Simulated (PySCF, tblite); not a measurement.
# C2H10AlAs: dynamics, then NMR shifts on frames, part 2 of 2

tblite 0.8.0 and PySCF 2.14.0. Atoms count from 0. The steps go on from the part before.

## 5. Shielding tensors: 625 fs, PBE0/pcSseg-1

The job: settings as JSON, then the geometry in Å.

```
{"job": {"kind": "nmr", "xc": "PBE0", "basis": "pcSseg-1", "pop": false}, "charge": 0, "multiplicity": 1}
C     -2.651700     0.054000     0.147800
Al    -1.004000    -0.907200     0.421600
As     1.071900     0.909900     0.178000
C      2.488100    -0.315800     0.860200
H     -2.968300     0.223700     1.186200
H     -3.490700    -0.339800    -0.383400
H     -2.516000     1.075300    -0.310400
H     -0.107000    -1.326100    -0.775400
H     -1.010400    -1.605800     1.763100
H      0.261700     0.920000     1.498600
H      1.833100     2.109900     0.708100
H      3.473100    -0.077700     0.443400
H      2.581400    -0.245500     1.917200
H      2.298300    -1.314200     0.563400
```

Level: GIAO PBE0/pcSseg-1 NMR shielding, non-relativistic, gas phase.

Log:

```text
coarse grid: 48768 points
cycle   1  E = -2559.6604280832  dE = -9.138e-01  |g| = 8.167e-01  |ddm| = 3.204e+00
cycle   2  E = -2559.6375836278  dE =  2.284e-02  |g| = 7.403e-01  |ddm| = 9.414e-01
cycle   3  E = -2559.7275641536  dE = -8.998e-02  |g| = 1.159e-01  |ddm| = 6.423e-01
cycle   4  E = -2559.7308643962  dE = -3.300e-03  |g| = 2.527e-02  |ddm| = 1.274e-01
cycle   5  E = -2559.7310113219  dE = -1.469e-04  |g| = 5.319e-03  |ddm| = 2.274e-02
cycle   6  E = -2559.7310182084  dE = -6.886e-06  |g| = 1.494e-03  |ddm| = 5.718e-03
final grid: 101104 points
cycle   7  E = -2559.7310843165  dE =  2.104e-07  |g| = 1.795e-03  |ddm| = 3.252e-03
cycle   8  E = -2559.7310837933  dE =  5.232e-07  |g| = 2.267e-03  |ddm| = 3.528e-03
cycle   9  E = -2559.7310851713  dE = -1.378e-06  |g| = 9.802e-05  |ddm| = 1.951e-03
cycle  10  E = -2559.7310851738  dE = -2.482e-09  |g| = 1.986e-05  |ddm| = 1.123e-04
cycle  11  E = -2559.7310851739  dE = -8.095e-11  |g| = 2.932e-06  |ddm| = 1.643e-05
converged SCF energy = -2559.7310851739

GIAO shielding tensors (ppm)
atom      isotropic    diamagn.    paramagn.     s11        s22        s33       span
  0 C      197.340     251.857     -54.518    191.521    195.401    205.097     13.576
  1 Al     332.613     796.713    -464.101    252.464    362.455    382.919    130.455
  2 As    1803.998    2878.166   -1074.168   1569.332   1765.212   2077.448    508.116
  3 C      190.465     246.553     -56.089    177.000    193.908    200.486     23.485
  4 H       31.654      29.672       1.982     27.144     29.536     38.283     11.139
  5 H       32.251      29.593       2.659     27.848     28.292     40.614     12.766
  6 H       31.228      30.435       0.793     26.261     30.131     37.291     11.030
  7 H       25.838      30.027      -4.189     20.751     26.571     30.193      9.441
  8 H       27.099      30.653      -3.555     23.424     26.166     31.706      8.282
  9 H       28.523      30.513      -1.990     22.646     24.265     38.658     16.013
 10 H       27.849      29.538      -1.688     20.092     23.820     39.636     19.544
 11 H       30.999      28.031       2.968     25.293     27.525     40.179     14.885
 12 H       30.763      29.258       1.505     23.924     28.499     39.866     15.943
 13 H       31.403      30.737       0.667     25.531     29.210     39.469     13.938
```

It took 36 s on 1 thread, shared host.

Key values: δ C3 -3.5, C0 -10.4, Al1 157.4, As2 185, H7 5.88, H8 4.62 ppm.

## 6. Shielding tensors: 800 fs, PBE0/pcSseg-1

The job: settings as JSON, then the geometry in Å.

```
{"job": {"kind": "nmr", "xc": "PBE0", "basis": "pcSseg-1", "pop": false}, "charge": 0, "multiplicity": 1}
C     -2.240000    -0.191400     0.163900
Al    -0.600300    -1.140700     0.349700
As     1.076700     1.015000     0.343000
C      2.559800    -0.167300     1.062900
H     -2.447900     0.576500     0.952800
H     -2.915300    -1.009400     0.575000
H     -2.653600     0.213000    -0.767700
H      0.204500    -1.744400    -0.797200
H     -0.382100    -1.663300     1.847900
H      0.294600     1.377500     1.644200
H      1.929900     2.349600     0.470600
H      3.393700    -0.312600     0.379500
H      3.026200     0.264800     1.969800
H      2.181400    -1.145200     1.429600
```

Method: GIAO PBE0/pcSseg-1 NMR shielding, non-relativistic, gas phase.

Log:

```text
coarse grid: 48768 points
cycle   1  E = -2559.6663052376  dE = -1.042e+00  |g| = 8.106e-01  |ddm| = 3.173e+00
cycle   2  E = -2559.6404125962  dE =  2.589e-02  |g| = 7.418e-01  |ddm| = 9.355e-01
cycle   3  E = -2559.7289753746  dE = -8.856e-02  |g| = 1.229e-01  |ddm| = 6.534e-01
cycle   4  E = -2559.7327318868  dE = -3.757e-03  |g| = 2.861e-02  |ddm| = 1.286e-01
cycle   5  E = -2559.7329045042  dE = -1.726e-04  |g| = 6.223e-03  |ddm| = 2.340e-02
cycle   6  E = -2559.7329143304  dE = -9.826e-06  |g| = 1.757e-03  |ddm| = 6.892e-03
final grid: 101104 points
cycle   7  E = -2559.7329797648  dE =  4.364e-07  |g| = 2.208e-03  |ddm| = 3.650e-03
cycle   8  E = -2559.7329787743  dE =  9.905e-07  |g| = 2.909e-03  |ddm| = 4.353e-03
cycle   9  E = -2559.7329810664  dE = -2.292e-06  |g| = 1.311e-04  |ddm| = 2.492e-03
cycle  10  E = -2559.7329810710  dE = -4.607e-09  |g| = 2.849e-05  |ddm| = 1.378e-04
cycle  11  E = -2559.7329810711  dE = -1.583e-10  |g| = 3.363e-06  |ddm| = 2.352e-05
converged SCF energy = -2559.7329810711

GIAO shielding tensors (ppm)
atom      isotropic    diamagn.    paramagn.     s11        s22        s33       span
  0 C      185.109     249.455     -64.346    163.138    188.307    203.881     40.744
  1 Al     334.011     796.800    -462.789    276.729    345.750    379.554    102.825
  2 As    1670.548    2878.929   -1208.381   1425.206   1672.570   1913.867    488.661
  3 C      179.406     245.055     -65.649    159.759    185.028    193.430     33.671
  4 H       30.691      29.987       0.705     26.799     29.521     35.754      8.955
  5 H       31.296      27.324       3.973     27.723     27.974     38.192     10.469
  6 H       31.103      29.356       1.748     27.065     27.969     38.276     11.211
  7 H       26.734      30.104      -3.370     22.886     26.386     30.930      8.044
  8 H       26.620      30.164      -3.544     22.994     26.449     30.417      7.422
  9 H       27.123      30.020      -2.897     21.032     23.085     37.252     16.221
 10 H       26.261      27.663      -1.402     19.691     22.570     36.521     16.829
 11 H       30.715      28.446       2.270     25.700     27.096     39.350     13.649
 12 H       29.569      27.018       2.551     23.450     27.048     38.209     14.759
 13 H       29.862      29.061       0.801     24.205     28.166     37.215     13.010
```

Run time: 37 s. Hardware: 1 thread, shared host.

In short: δ C3 7.5, C0 1.8, Al1 156.0, As2 318, H10 5.46, H8 5.10 ppm.

## 7. NMR shieldings: 1000 fs, PBE0/pcSseg-1

The job: settings as JSON, then the geometry in Å.

```
{"job": {"kind": "nmr", "xc": "PBE0", "basis": "pcSseg-1", "pop": false}, "charge": 0, "multiplicity": 1}
C     -2.382000    -0.093300    -0.062200
Al    -0.619700    -1.113100     0.352400
As     1.201000     0.778500     0.549300
C      2.828700     0.761800     1.613300
H     -2.608700     0.940300     0.102400
H     -3.099400    -0.700700     0.551700
H     -2.685900    -0.369400    -1.074100
H      0.528400    -1.693500    -0.566800
H     -0.730000    -2.054400     1.714200
H      0.967600     2.255700     0.641400
H      1.790000     0.827200    -0.805500
H      3.614000     0.066300     1.294000
H      3.225900     1.767100     1.645100
H      2.528500     0.465300     2.578900
```

Method: GIAO PBE0/pcSseg-1 NMR shielding, non-relativistic, gas phase.

Log:

```text
coarse grid: 48768 points
cycle   1  E = -2559.6843029930  dE = -9.629e-01  |g| = 8.143e-01  |ddm| = 3.190e+00
cycle   2  E = -2559.6639578773  dE =  2.035e-02  |g| = 7.432e-01  |ddm| = 9.012e-01
cycle   3  E = -2559.7471679601  dE = -8.321e-02  |g| = 1.156e-01  |ddm| = 6.062e-01
cycle   4  E = -2559.7504046078  dE = -3.237e-03  |g| = 2.567e-02  |ddm| = 1.206e-01
cycle   5  E = -2559.7505543939  dE = -1.498e-04  |g| = 4.340e-03  |ddm| = 2.354e-02
cycle   6  E = -2559.7505577213  dE = -3.327e-06  |g| = 1.207e-03  |ddm| = 5.152e-03
final grid: 101104 points
cycle   7  E = -2559.7505958545  dE =  9.695e-08  |g| = 1.466e-03  |ddm| = 2.781e-03
cycle   8  E = -2559.7505955648  dE =  2.897e-07  |g| = 1.923e-03  |ddm| = 3.095e-03
cycle   9  E = -2559.7505963876  dE = -8.228e-07  |g| = 1.004e-04  |ddm| = 1.605e-03
cycle  10  E = -2559.7505963911  dE = -3.466e-09  |g| = 2.246e-05  |ddm| = 1.479e-04
cycle  11  E = -2559.7505963912  dE = -9.777e-11  |g| = 2.173e-06  |ddm| = 1.767e-05
converged SCF energy = -2559.7505963912

GIAO shielding tensors (ppm)
atom      isotropic    diamagn.    paramagn.     s11        s22        s33       span
  0 C      200.331     247.581     -47.250    193.329    200.597    207.066     13.737
  1 Al     428.631     794.114    -365.483    392.597    411.006    482.289     89.692
  2 As    1655.896    2880.580   -1224.683   1568.914   1640.397   1758.378    189.465
  3 C      192.145     247.793     -55.647    182.476    192.962    200.998     18.523
  4 H       32.266      30.719       1.547     27.330     30.158     39.311     11.981
  5 H       31.248      27.876       3.372     26.419     28.384     38.941     12.522
  6 H       32.089      29.592       2.497     27.442     28.810     40.015     12.573
  7 H       26.814      29.909      -3.095     22.609     26.946     30.887      8.279
  8 H       26.588      28.425      -1.836     23.429     25.283     31.053      7.624
  9 H       27.703      31.763      -4.059     19.909     23.567     39.633     19.724
 10 H       27.916      32.208      -4.292     21.245     23.048     39.455     18.210
 11 H       30.281      28.187       2.094     24.916     27.087     38.841     13.925
 12 H       30.397      27.488       2.909     23.287     28.137     39.766     16.479
 13 H       31.559      30.045       1.514     25.134     29.550     39.995     14.861
```

Run time: 36 s. Hardware: 1 thread, shared host.

In short: δ C3 -5.2, C0 -13.4, Al1 61.3, As2 333, H8 5.13, H7 4.90 ppm.

## 8. Comparing the runs: NMR shifts

Shifts (ppm) of some atoms, chosen among heavy atoms and hydrogens apart, with basis size and wall time:

```
  frame    C3     C0   H13     H4     H5    Al1  As2  functions  time
 250 fs   0.1   -7.8  2.64   0.30  -0.56  145.2  303        149  36 s
 425 fs   1.3  -23.8  0.94  -2.77  -2.17  109.1  276        149  37 s
 625 fs  -3.5  -10.4  0.31   0.06  -0.53  157.4  185        149  36 s
 800 fs   7.5    1.8  1.86   1.03   0.42  156.0  318        149  37 s
1000 fs  -5.2  -13.4  0.16  -0.55   0.47   61.3  333        149  36 s
```

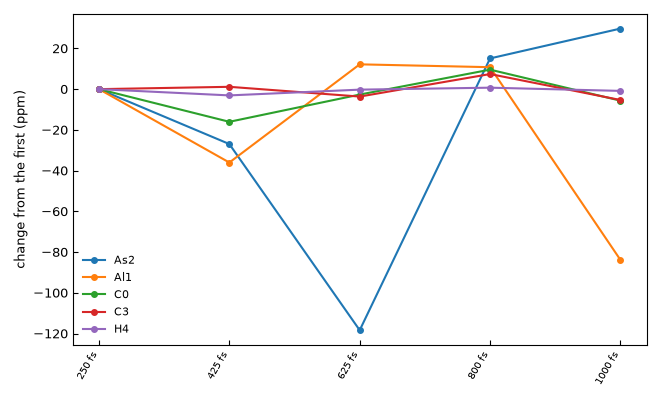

How five of the tabulated atoms move from run to run.

## 9. Outcome

This closing draws on all 2 parts.

| quantity | value |
| --- | --- |
| thermostat | 300 K |
| mean temperature, second half | 315 K |
| mean potential energy above the minimum | 0.46 eV |
| ¹³C shifts against TMS (PBE0/pcSseg-1, 250 fs) | 0.1, -7.8 ppm |
| ¹H shifts against TMS (PBE0/pcSseg-1, 250 fs) | 6.27, 5.31, 5.02, 3.95, 2.64, 2.17, 0.56, 0.30, -0.56, -1.08 ppm |
| ²⁷Al shifts against AlH4- (PBE0/pcSseg-1, 250 fs) | 145.2 ppm |
| ⁷⁵As shifts against AsH3 (PBE0/pcSseg-1, 250 fs) | 303 ppm |
| range of the shift of As2 | 185 to 333 ppm |

In words: In the second half the potential energy averages 0.46 eV above the minimum; equipartition over 36 harmonic modes at 300 K would give 0.47 eV. With 14 atoms the temperature swings widely (176 to 465 K). Shifts at one fixed geometry are not the observed spectrum, which averages over the motion. In the first frame run (250 fs): The widest tensor belongs to As2: span 603 ppm, with a paramagnetic part of -1194 ppm. In ppm, As2 moves most: its shift spreads over 148 ppm, from 185 (625 fs) to 333 (1000 fs). Spin-orbit coupling is left out, which matters for shieldings and couplings at and beside the heavy atoms.
